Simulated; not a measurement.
# Na on W(100): change of the work function

How does one ordered layer of Na (hollow site) change the work function of W(100), and what dipole does each adsorbate carry?

Main program and level: unnamed code; plane-wave DFT, PBE, built-in PAW.

**1. Starting point**

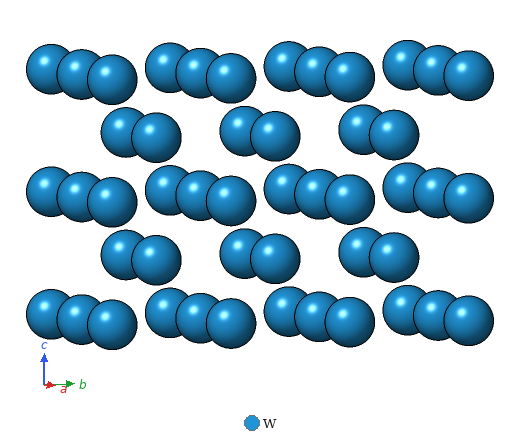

The cell as given, from the side, with the c axis up (tungsten blue). 2×3×1 cells are drawn. Some periodic images of atoms are drawn too.

The cell holds 5 atoms: 5 W. Its edges and angles: a = 3.160 Å, b = 3.160 Å, c = 24.320 Å, α = 90.0°, β = 90.0°, γ = 90.0°. Vacuum lies along c.

**2. The clean slab**

The bare slab comes first, as the zero from which every change is counted. The two lowest layers are held at bulk places and the upper ones relax. The dipole correction removes the false field that a one-sided slab makes across the periodic vacuum, so each face gets a flat vacuum level of its own.

input.yaml reads:

```yaml
crystal:
  lattice:
    - [3.16, 0.0, 0.0]
    - [0.0, 3.16, 0.0]
    - [0.0, 0.0, 24.32]
  atoms:
    - { symbol: W, position: [0.0, 0.0, 0.3700657895] }
    - { symbol: W, position: [0.5, 0.5, 0.4350328947] }
    - { symbol: W, position: [0.0, 0.0, 0.5] }
    - { symbol: W, position: [0.5, 0.5, 0.5649671053] }
    - { symbol: W, position: [0.0, 0.0, 0.6299342105] }
kpoints:
  mp_grid: { grid: [12, 12, 1] }
hamiltonian:
  xc: pbe
scf:
  occupations: { method: fermi_dirac, width: 0.1 }
  convergence: { dr2_threshold: 1.0e-08 }
efield:
  axis: 3
  dipole_correction: true
  ramp_position: 0.97
  ramp_width: 0.06
relax:
  f_tol: 0.02
  max_steps: 60
  constraints: [{ sites: [0, 1] }]
output:
  write_potential: true
  write_density: true
  volumetric_format: npy
```

Run with:

```bash
dft run input.yaml --threads 4 --pin off --max-ram 6144MiB --backend cpu --events-out ev --progress --plain --runs-dir out
```

Numbers of over 12 decimals in the logs are rounded to 6 here.

What it wrote:

```text
Engine: dft, aarch64-unknown-linux-gnu
Pseudopotentials: kind: paw
Pseudopotential: W, paw, valence charge 14, recommended cutoff 420 eV (normal), W.paw
Functional definition: PBE
  parameter kappa = 0.804
  parameter beta = 0.066725
  exchange = pbe_x(kappa = kappa, mu = beta*pi^2/3)
  correlation = pbe_c(beta = beta)
Crystal: 5 atoms, lattice volume = 242.850 Å³
Basis set: ecut = 420 eV, 4785 PW (Γ), exchange–correlation on 48×48×360 points (8 copies of the dense FFT grid, shifted against one another)
Bands: 42, of which v1, the nominal top of the filled ones, is band 35 counted from 1 (34 counted from 0)
Symmetry: 8 space group operations
k-points: 28 of 144
Non-local potential: W, projectors of the file, l = 0: 3, l = 1: 2, l = 2: 2, l = 3: 1
PAW form: soft (Blöchl's): semilocal exchange-correlation on the pseudo side does not see the compensation charge
PAW one-centre angular grid: W, 590 points (default); XC on 64 Gauss nodes
Initial density: superposition of atomic densities (neutral atoms: chi_scale 0, normalization atom), corrected by the library's trained network
Initial wavefunctions: pseudopotential atomic-orbital guess
Functional: x = pbe(κ = 0.804, μ = 0.219515), c = pbe(β = 0.066725)
SCF iter   1: F=—  HF=-51918.951096 eV  |F-HF|=—  |Δ(HF+E_count)|=         —  Δρ=5.95e-3  dr2=2.55e-1  ethr=1.77e-3  p=0.000 e·Å  D=6.81e-15 V/Å  ΔV_dip=-0.00 eV  dr2_dipole=1.36e-7  V_vac-E_F(+/−)=4.35/4.35 eV  ⟨swp⟩=8.6  Hψ=5700  notcnv=0
efield: sawtooth ramp at fractional position 0.9700 (set: `efield.ramp_position`, or a place that a band, a saddle search or an elastic batch's reference lends), width 0.0600; the density the first Hamiltonian is built on has a dipole p = 0.000 e·Å; the dipole correction subtracts the counter field D = 6.81e-15 V/Å, which shifts the + side's vacuum level by -0.00 eV against the − side's; the planar-averaged density in the ramp window peaks in size at 1.3e-5 e/Å³
preconditioner: auto → LDOS  [metal: Δε(μ)=0.012 eV  Ē_g=4.218 eV  σ=0.100 eV  W_gap=0.03  n_scr=44 (ndim 8)  ℏωp=13.1 eV  f_vac=0.578  D(μ)=6.08/eV (n_scr^D=36)  β→1.0]
SCF iter   2: F=—  HF=-51918.934199 eV  |F-HF|=—  |Δ(HF+E_count)|=   1.69e-2  Δρ=4.40e-3  dr2=1.09e-1  ethr=3.64e-4  p=0.000 e·Å  D=4.17e-6 V/Å  ΔV_dip=-0.00 eV  dr2_dipole=3.08e-7  V_vac-E_F(+/−)=4.26/4.26 eV  ⟨swp⟩=2.3  Hψ=2028  notcnv=0
SCF iter   3: F=—  HF=-51918.923002 eV  |F-HF|=—  |Δ(HF+E_count)|=   1.12e-2  Δρ=1.09e-3  dr2=7.42e-3  ethr=1.56e-4  p=0.000 e·Å  D=2.29e-6 V/Å  ΔV_dip=-0.00 eV  dr2_dipole=1.82e-8  V_vac-E_F(+/−)=4.26/4.26 eV  ⟨swp⟩=2.0  Hψ=1782  notcnv=0
SCF iter   4: F=—  HF=-51918.923165 eV  |F-HF|=—  |Δ(HF+E_count)|=   1.63e-4  Δρ=3.17e-4  dr2=3.30e-4  ethr=1.06e-5  p=0.000 e·Å  D=1.72e-6 V/Å  ΔV_dip=-0.00 eV  dr2_dipole=1.10e-9  V_vac-E_F(+/−)=4.24/4.24 eV  ⟨swp⟩=2.3  Hψ=1596  notcnv=0
SCF iter   5: F=—  HF=-51918.923261 eV  |F-HF|=—  |Δ(HF+E_count)|=   9.64e-5  Δρ=1.24e-4  dr2=3.15e-5  ethr=4.72e-7  p=0.000 e·Å  D=1.00e-6 V/Å  ΔV_dip=-0.00 eV  dr2_dipole=1.38e-10  V_vac-E_F(+/−)=4.23/4.23 eV  ⟨swp⟩=3.1  Hψ=2006  notcnv=0
SCF iter   6: F=—  HF=-51918.923293 eV  |F-HF|=—  |Δ(HF+E_count)|=   3.16e-5  Δρ=4.17e-5  dr2=4.78e-6  ethr=4.50e-8  p=0.000 e·Å  D=1.96e-7 V/Å  ΔV_dip=-0.00 eV  dr2_dipole=5.97e-16  V_vac-E_F(+/−)=4.23/4.23 eV  ⟨swp⟩=2.6  Hψ=2033  notcnv=0
SCF iter   7: F=—  HF=-51918.923579 eV  |F-HF|=—  |Δ(HF+E_count)|=   2.87e-4  Δρ=1.09e-5  dr2=2.41e-7  ethr=6.83e-9  p=0.000 e·Å  D=5.72e-8 V/Å  ΔV_dip=-0.00 eV  dr2_dipole=9.73e-12  V_vac-E_F(+/−)=4.23/4.23 eV  ⟨swp⟩=3.0  Hψ=2273  notcnv=0
SCF iter   8: F=—  HF=-51918.923580 eV  |F-HF|=—  |Δ(HF+E_count)|=   8.23e-7  Δρ=2.94e-6  dr2=3.54e-8  ethr=3.44e-10  p=-0.000 e·Å  D=-2.19e-9 V/Å  ΔV_dip=0.00 eV  dr2_dipole=1.09e-13  V_vac-E_F(+/−)=4.23/4.23 eV  ⟨swp⟩=3.1  Hψ=2343  notcnv=0
SCF iter   9: F=-51918.923580 eV  HF=-51918.923580 eV  |F-HF|=8.37e-9  |Δ(HF+E_count)|=   5.98e-8  Δρ=8.67e-7  dr2=5.35e-9  ethr=1.43e-11  p=-0.000 e·Å  D=-1.94e-8 V/Å  ΔV_dip=0.00 eV  dr2_dipole=1.47e-12  V_vac-E_F(+/−)=4.23/4.23 eV  ⟨swp⟩=11.4  Hψ=8999  notcnv=0
SCF 1 converged in 9 iterations: F = -51918.923580 eV  dr2 = 5.35e-9
  greatest PAW one-centre occupation: 1.000 electrons in one spin orbital (limit 2), on the W atom at site 0 (counted from 0), in its partial waves of l = 0
relax step   1: F+E_penalty+E_count = -51918.92358024 eV  Δ(F+E_penalty+E_count) = +0.000e0 eV  max|allowed force component| = 1.592e0 eV/Å  Δτ_max = 0.0000 Å  (9 SCF iters, accepted)
Initial density: handed on by an earlier stage of this run
Initial wavefunctions: those handed on with the density
SCF iter   1: F=—  HF=-51918.860680 eV  |F-HF|=—  |Δ(HF+E_count)|=         —  Δρ=1.54e-2  dr2=6.16e0  ethr=3.10e-3  p=-0.000 e·Å  D=-1.58e-7 V/Å  ΔV_dip=0.00 eV  dr2_dipole=1.87e0  V_vac-E_F(+/−)=4.30/4.30 eV  ⟨swp⟩=6.5  Hψ=3751  notcnv=0
efield: sawtooth ramp at fractional position 0.9700 (set: `efield.ramp_position`, or a place that a band, a saddle search or an elastic batch's reference lends), width 0.0600; the density the first Hamiltonian is built on has a dipole p = -0.000 e·Å; the dipole correction subtracts the counter field D = -1.58e-7 V/Å, which shifts the + side's vacuum level by +0.00 eV against the − side's; the planar-averaged density in the ramp window peaks in size at 1.5e-6 e/Å³
preconditioner: auto → LDOS  [metal: Δε(μ)=0.006 eV  Ē_g=4.379 eV  σ=0.100 eV  W_gap=0.01  n_scr=44 (ndim 8)  ℏωp=13.1 eV  f_vac=0.587  D(μ)=5.24/eV (n_scr^D=14)  β→1.0]
SCF iter   2: F=—  HF=-51918.713984 eV  |F-HF|=—  |Δ(HF+E_count)|=   1.47e-1  Δρ=5.16e-3  dr2=4.47e-1  ethr=3.10e-3  p=0.010 e·Å  D=7.11e-3 V/Å  ΔV_dip=-0.17 eV  dr2_dipole=4.53e-2  V_vac-E_F(+/−)=4.02/4.20 eV  ⟨swp⟩=2.5  Hψ=1825  notcnv=0
SCF iter   3: F=—  HF=-51918.691290 eV  |F-HF|=—  |Δ(HF+E_count)|=   2.27e-2  Δρ=2.17e-3  dr2=7.74e-2  ethr=6.38e-4  p=0.001 e·Å  D=9.34e-4 V/Å  ΔV_dip=-0.02 eV  dr2_dipole=4.37e-3  V_vac-E_F(+/−)=4.21/4.23 eV  ⟨swp⟩=2.5  Hψ=1825  notcnv=0
SCF iter   4: F=—  HF=-51918.684666 eV  |F-HF|=—  |Δ(HF+E_count)|=   6.62e-3  Δρ=4.62e-4  dr2=2.96e-3  ethr=1.11e-4  p=0.004 e·Å  D=2.87e-3 V/Å  ΔV_dip=-0.07 eV  dr2_dipole=7.96e-4  V_vac-E_F(+/−)=4.16/4.23 eV  ⟨swp⟩=2.2  Hψ=1741  notcnv=0
SCF iter   5: F=—  HF=-51918.684365 eV  |F-HF|=—  |Δ(HF+E_count)|=   3.01e-4  Δρ=1.49e-4  dr2=1.60e-4  ethr=4.23e-6  p=0.004 e·Å  D=3.15e-3 V/Å  ΔV_dip=-0.08 eV  dr2_dipole=3.00e-6  V_vac-E_F(+/−)=4.15/4.23 eV  ⟨swp⟩=2.4  Hψ=1933  notcnv=0
[...]
SCF iter   6: F=—  HF=-51919.034438 eV  |F-HF|=—  |Δ(HF+E_count)|=   2.45e-6  Δρ=3.86e-5  dr2=9.60e-6  ethr=8.13e-8  p=0.007 e·Å  D=5.01e-3 V/Å  ΔV_dip=-0.12 eV  dr2_dipole=2.38e-6  V_vac-E_F(+/−)=4.13/4.25 eV  ⟨swp⟩=2.0  Hψ=1754  notcnv=0
SCF iter   7: F=—  HF=-51919.034732 eV  |F-HF|=—  |Δ(HF+E_count)|=   2.94e-4  Δρ=1.68e-5  dr2=1.14e-6  ethr=1.37e-8  p=0.006 e·Å  D=4.83e-3 V/Å  ΔV_dip=-0.12 eV  dr2_dipole=2.79e-7  V_vac-E_F(+/−)=4.13/4.25 eV  ⟨swp⟩=2.3  Hψ=1674  notcnv=0
SCF iter   8: F=—  HF=-51919.034732 eV  |F-HF|=—  |Δ(HF+E_count)|=   3.20e-7  Δρ=6.21e-6  dr2=1.03e-7  ethr=1.62e-9  p=0.006 e·Å  D=4.79e-3 V/Å  ΔV_dip=-0.12 eV  dr2_dipole=1.66e-10  V_vac-E_F(+/−)=4.13/4.25 eV  ⟨swp⟩=2.5  Hψ=1992  notcnv=0
SCF iter   9: F=—  HF=-51919.034733 eV  |F-HF|=—  |Δ(HF+E_count)|=   1.32e-7  Δρ=2.55e-6  dr2=3.68e-8  ethr=1.43e-11  p=0.006 e·Å  D=4.77e-3 V/Å  ΔV_dip=-0.12 eV  dr2_dipole=6.24e-10  V_vac-E_F(+/−)=4.13/4.25 eV  ⟨swp⟩=12.2  Hψ=9836  notcnv=0
SCF iter  10: F=-51919.034733 eV  HF=-51919.034733 eV  |F-HF|=8.15e-9  |Δ(HF+E_count)|=   8.21e-9  Δρ=7.82e-7  dr2=2.91e-9  ethr=1.43e-11  p=0.006 e·Å  D=4.77e-3 V/Å  ΔV_dip=-0.12 eV  dr2_dipole=2.47e-11  V_vac-E_F(+/−)=4.13/4.25 eV  ⟨swp⟩=9.2  Hψ=8766  notcnv=0
SCF 3 converged in 10 iterations: F = -51919.034733 eV  dr2 = 2.91e-9
relax step   3: F+E_penalty+E_count = -51919.03473260 eV  Δ(F+E_penalty+E_count) = -1.112e-1 eV  max|allowed force component| = 2.016e-1 eV/Å  Δτ_max = 0.0990 Å  (10 SCF iters, accepted)
SCF iter   1: F=—  HF=-51919.036582 eV  |F-HF|=—  |Δ(HF+E_count)|=         —  Δρ=7.31e-4  dr2=7.74e-3  ethr=3.62e-4  p=0.006 e·Å  D=4.77e-3 V/Å  ΔV_dip=-0.12 eV  dr2_dipole=1.41e-3  V_vac-E_F(+/−)=4.13/4.25 eV  ⟨swp⟩=1.9  Hψ=1723  notcnv=0
efield: sawtooth ramp at fractional position 0.9700 (set: `efield.ramp_position`, or a place that a band, a saddle search or an elastic batch's reference lends), width 0.0600; the density the first Hamiltonian is built on has a dipole p = 0.006 e·Å; the dipole correction subtracts the counter field D = 4.77e-3 V/Å, which shifts the + side's vacuum level by -0.12 eV against the − side's; the planar-averaged density in the ramp window peaks in size at 2.1e-6 e/Å³
preconditioner: auto → LDOS  [metal: Δε(μ)=0.017 eV  Ē_g=4.256 eV  σ=0.100 eV  W_gap=0.04  n_scr=44 (ndim 8)  ℏωp=13.1 eV  f_vac=0.581  D(μ)=6.09/eV (n_scr^D=36)  β→1.0]
SCF iter   2: F=—  HF=-51919.036463 eV  |F-HF|=—  |Δ(HF+E_count)|=   1.19e-4  Δρ=4.41e-4  dr2=2.28e-3  ethr=1.11e-5  p=0.006 e·Å  D=4.44e-3 V/Å  ΔV_dip=-0.11 eV  dr2_dipole=2.62e-5  V_vac-E_F(+/−)=4.14/4.25 eV  ⟨swp⟩=2.0  Hψ=1771  notcnv=0
SCF iter   3: F=—  HF=-51919.036284 eV  |F-HF|=—  |Δ(HF+E_count)|=   1.79e-4  Δρ=1.27e-4  dr2=1.73e-4  ethr=3.26e-6  p=0.006 e·Å  D=4.65e-3 V/Å  ΔV_dip=-0.11 eV  dr2_dipole=2.42e-8  V_vac-E_F(+/−)=4.14/4.25 eV  ⟨swp⟩=2.1  Hψ=1634  notcnv=0
SCF iter   4: F=—  HF=-51919.036259 eV  |F-HF|=—  |Δ(HF+E_count)|=   2.49e-5  Δρ=2.81e-5  dr2=2.75e-6  ethr=2.47e-7  p=0.006 e·Å  D=4.59e-3 V/Å  ΔV_dip=-0.11 eV  dr2_dipole=2.07e-8  V_vac-E_F(+/−)=4.14/4.25 eV  ⟨swp⟩=3.1  Hψ=1945  notcnv=0
SCF iter   5: F=—  HF=-51919.036537 eV  |F-HF|=—  |Δ(HF+E_count)|=   2.78e-4  Δρ=1.20e-5  dr2=5.50e-7  ethr=3.93e-9  p=0.006 e·Å  D=4.56e-3 V/Å  ΔV_dip=-0.11 eV  dr2_dipole=7.15e-9  V_vac-E_F(+/−)=4.14/4.25 eV  ⟨swp⟩=2.9  Hψ=2276  notcnv=0
SCF iter   6: F=—  HF=-51919.036538 eV  |F-HF|=—  |Δ(HF+E_count)|=   4.48e-7  Δρ=5.04e-6  dr2=1.34e-7  ethr=7.85e-10  p=0.006 e·Å  D=4.56e-3 V/Å  ΔV_dip=-0.11 eV  dr2_dipole=2.24e-9  V_vac-E_F(+/−)=4.14/4.25 eV  ⟨swp⟩=2.3  Hψ=1805  notcnv=0
SCF iter   7: F=—  HF=-51919.036538 eV  |F-HF|=—  |Δ(HF+E_count)|=   1.56e-7  Δρ=1.69e-6  dr2=1.86e-8  ethr=1.91e-10  p=0.006 e·Å  D=4.56e-3 V/Å  ΔV_dip=-0.11 eV  dr2_dipole=2.72e-10  V_vac-E_F(+/−)=4.14/4.25 eV  ⟨swp⟩=2.4  Hψ=1669  notcnv=0
SCF iter   8: F=-51919.036538 eV  HF=-51919.036538 eV  |F-HF|=9.17e-10  |Δ(HF+E_count)|=   2.06e-8  Δρ=2.85e-7  dr2=4.76e-10  ethr=1.43e-11  p=0.006 e·Å  D=4.56e-3 V/Å  ΔV_dip=-0.11 eV  dr2_dipole=4.89e-11  V_vac-E_F(+/−)=4.14/4.25 eV  ⟨swp⟩=11.2  Hψ=8810  notcnv=0
SCF 4 converged in 8 iterations: F = -51919.036538 eV  dr2 = 4.76e-10
relax step   4: F+E_penalty+E_count = -51919.03653794 eV  Δ(F+E_penalty+E_count) = -1.805e-3 eV  max|allowed force component| = 1.013e-2 eV/Å  Δτ_max = 0.0132 Å  (8 SCF iters, accepted)
NSCF: frozen V_eff on 28 k-points
the band table was solved once a step of the walk had ended and its energy, with any forces and stress, was formed, with the checks that follow a solve (5706 applications of the Hamiltonian). They found nothing against the state; the energy, forces and stress were not computed again (output.eigenvalues in the input reference)
WARN: The output density's exchange-correlation potential varies sharply where the density is thin. Do not read a vacuum level from v_tot or v_xc, or from such a field of the output density. On a cell that repeats whose density bears no net charge and no dipole along the vacuum's axis use v_es (v_loc + v_h of the components); under efield.dipole_correction with no amplitude use v_es + v_field, which holds any externa [...]
SCF converged after 8 iterations
Free energy (F): -51919.036538 eV
Harris-Foulkes:  -51919.036538 eV  (|F-HF|=9.17e-10)
Internal energy: -51918.841452 eV  (E = F + TS)
E sigma→0 (E₀):  -51918.938995 eV
Entropy (-TS):   -0.195086 eV (-39.017 meV/atom)
Fermi energy:    4.625999 eV
Dipole field:    D = 0.004553 V/Å  (p = 0.006111 e·Å, saw-weighted, corrected)
Work function:   Φ+ = 4.1402 eV   Φ− = 4.2509 eV
Levels:          The Fermi level and band energies are counted from a zero that moves with the ramp; work functions are not
--- Per-component energies (eV) ---
  E_band       = -1645.874117
  E_kinetic    = 2239.392053
  E_local      = -86026.431704  (includes V_loc(G=0)·N_el)
  E_nonlocal   = 8.030762
  E_hartree    = 41971.393780
  E_xc         = -1327.462600
  E_vxc        = -1184.410986  (∫ρ·V_xc dr)
  E_paw        = -42812.968297  (= ΣΔE_a)
  E_vpaw       = -625.239658  (= ΣTr[D̂ρ^β])
  E_aug_tail   = -0.000292  (compensation charges beyond the density's cutoff)
  E_efield     = 0.000014  (sawtooth field / dipole correction)
  E_vefield    = 0.001484  (∫n·V_field dr)
  E_ewald      = 34029.204834
  E_smearing   = -0.195086  (= −TS)
  E_closure    = -0.000000  (closes the sum)
  Σ components = -51919.036538   (vs F -51919.036538, Δ=0.00e0)
--- Forces (eV/Å), atoms counted from 1 ---
  atom   1  W      0.00000000    -0.00000000     1.17619827
  atom   2  W     -0.00000000     0.00000000    -1.16365842
  atom   3  W      0.00000000     0.00000000     0.00643896
  atom   4  W     -0.00000000     0.00000000    -0.00883341
  atom   5  W     -0.00000000     0.00000000    -0.01013391
  max |Σ_I F_I| component: 1.15e-5 eV/Å
--- Band table (eV; the first three rows and the last of 28) ---
  k-point 0: bands = [... 31 lower, 3.9668, 3.9668, 4.2629, 4.3964, 4.5526, 4.7209, 4.7256, 4.7256, ... 3 higher]
  k-point 1: bands = [... 31 lower, 3.9951, 4.0760, 4.0848, 4.3099, 4.4402, 4.6657, 5.2346, 5.2855, ... 3 higher]
  k-point 2: bands = [... 31 lower, 3.8308, 3.8974, 3.9275, 4.0569, 4.7980, 5.0730, 5.4757, 5.6383, ... 3 higher]
  k-point 27: bands = [... 31 lower, 3.6812, 3.6812, 6.3929, 6.3929, 6.4506, 6.5904, 7.0051, 7.0051, ... 3 higher]
--- Relaxed structure (4 steps of the walk, 3 accepted, 0 SCFs on fresh bases) ---
  F+E_penalty+E_count = -51919.03653794 eV   max|allowed force component| = 1.013e-2 eV/Å
  atoms:
    - { symbol: W, position: [0.0, 0.0, 0.3700657895] }
    - { symbol: W, position: [0.500000, 0.500000, 0.435033] }
    - { symbol: W, position: [0, 0, 0.499966] }
    - { symbol: W, position: [0.500000, 0.500000, 0.567590] }
    - { symbol: W, position: [-5.274927382685451e-18, 0, 0.626407] }
```

Wall time 31 s (4 threads of Arm Neoverse V1, shared host); peak memory 0.63 GiB.

Relaxation path:

| step | energy less that of the first step (eV) | largest force component (eV/Å) |
| --- | --- | --- |
| 1 | 0.0000 | 1.5923 |
| 2 | 0.2389 | 2.9711 |
| 3 | -0.1112 | 0.2016 |
| 4 | -0.1130 | 0.0101 |

Relaxation step 2 was tried and not accepted.

Forces are held to the 8 operations that the run works with; a distortion that breaks them can't arise in this run.

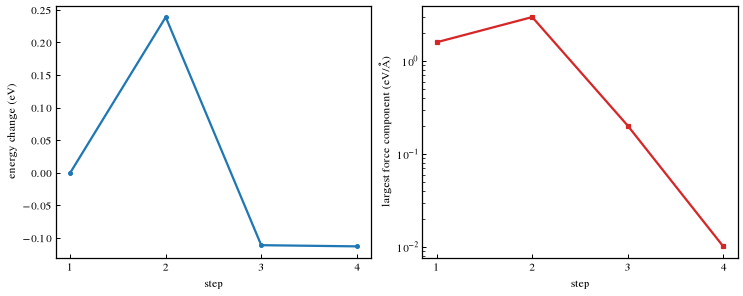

Energy and largest force along the relaxation.

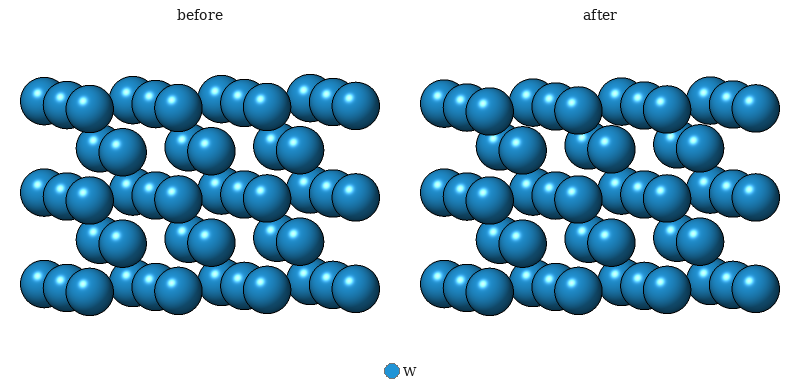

The structure before and after the relaxation, drawn at the same scale.

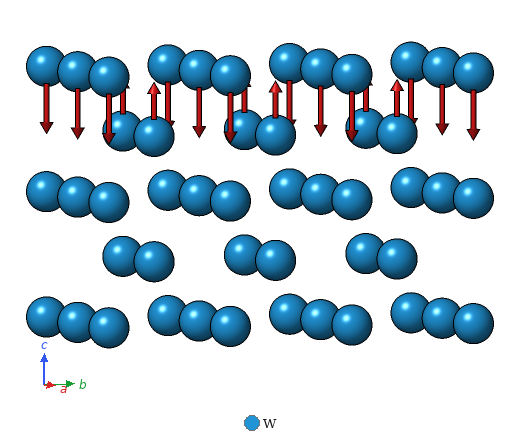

Displacements in the relaxation, exaggerated; the longest in the cell stands for 0.09 Å. 2×3×1 cells are drawn. Some periodic images of atoms are drawn too.

The atoms that moved most (Å):

| atom | dx | dy | dz | length |
| --- | --- | --- | --- | --- |
| W5 | 0.000 | 0.000 | -0.086 | 0.086 |
| W4 | 0.000 | 0.000 | 0.064 | 0.064 |

The relaxed structure:

```xyz
5
Lattice="3.1600 0.0000 0.0000 0.0000 3.1600 0.0000 0.0000 0.0000 24.3200" Properties=species:S:1:pos:R:3
W     0.0000    0.0000    9.0000
W     1.5800    1.5800   10.5800
W     0.0000    0.0000   12.1592
W     1.5800    1.5800   13.8038
W     0.0000    0.0000   15.2342
```

Numbers from this step:

* energy at zero smearing: -51918.9390 eV
* work function, upper face: 4.140 eV
* work function, lower face: 4.251 eV
* dipole along the normal: 0.006111 e·Å
* step between the vacuum levels: -0.1107 eV

Running mean over 1.58 Å of the planar mean; the ramp of the sawtooth is left out. Electron's electrostatic potential energy less the Fermi level against z:

| z (Å) | electron's electrostatic potential energy less the Fermi level (eV) |
| --- | --- |
| 3 | 4.25 |
| 4 | 4.25 |
| 5 | 4.24 |
| 6 | 4.16 |
| 7 | 3.41 |
| 8 | -2.58 |
| 9 | -11.3 |
| 10 | -12.4 |
| 11 | -12.6 |
| 12 | -12.6 |
| 13 | -12.0 |
| 14 | -13.4 |
| 15 | -13.0 |
| 16 | -5.21 |
| 17 | 2.77 |
| 18 | 3.99 |
| 19 | 4.12 |
| 20 | 4.14 |
| 21 | 4.14 |

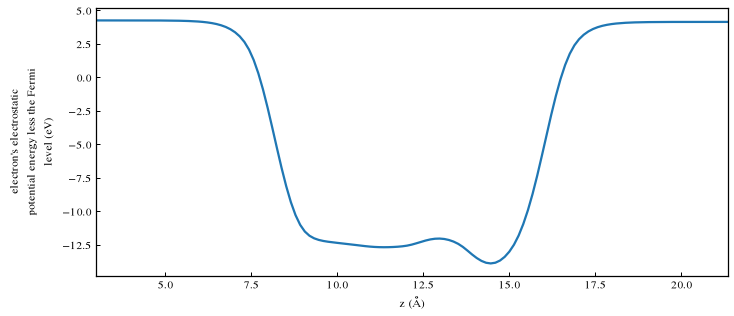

Electron's electrostatic potential energy less the Fermi level against z.

The relaxation took 4 steps and lowered the energy by 0.11 eV; the largest force on the free atoms ends at 0.010 eV/Å.

The work function of the upper face is 4.14 eV.

[end of part 1 of 3]

[Logs are printed without paths, hosts, clocks, repeated set-up lines and the standing remarks that a program may print on its own settings, such as how far it seeks lower states.]

[Hosts, paths, dates, database ids (printed as entryN), source tags and the programs' standing remarks are cut or masked in the printed files.]

[Maps of the electrostatic potential energy from the program leave out the sawtooth potential of an applied field or a dipole correction, so their vacuum need not be flat; planar profiles and work functions include it.]
